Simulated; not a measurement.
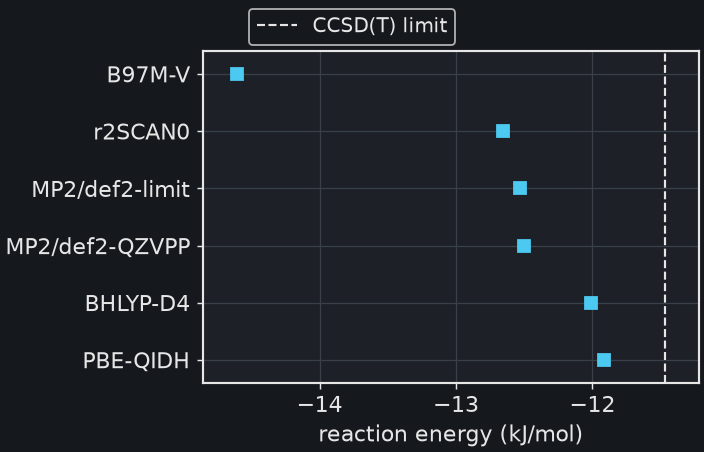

Electronic reaction energy of CH₇BSSi (B[SiH2]CS) + Si₂H₅Cl ([SiH3][SiH2]Cl) → BSi₂H₆Cl (B[SiH]([SiH3])Cl) + CH₆SSi ([SiH3]CS) (SMILES in brackets) at several levels (functionals in def2-TZVPP unless a basis is named), isolated molecules at PBE0-D4 triple-zeta geometries, minima by their frequencies, no zero-point or thermal terms. The line is frozen-core CCSD(T) at the basis limit (MP2 extrapolated from triple and quadruple zeta, plus CCSD(T) less MP2 in a smaller set). PBE-QIDH holds a correlation term that converges slowly with the basis, so part of the distance to the limit is basis error. No dispersion term is added to r2SCAN0 and PBE-QIDH. The distance of MP2/def2-QZVPP to the limit includes basis error.

Question: What range do the values span, the line included?

Answer: From −14.6 kJ/mol (B97M-V) to −11.5 kJ/mol (CCSD(T) limit).

Question: Which level comes closest to the line (CCSD(T) limit), and which misses most?

Answer: Closest PBE-QIDH (−11.9 kJ/mol), against −11.5 kJ/mol; farthest B97M-V (−14.6 kJ/mol).

Known limits of this run: one conformer of each flexible molecule.
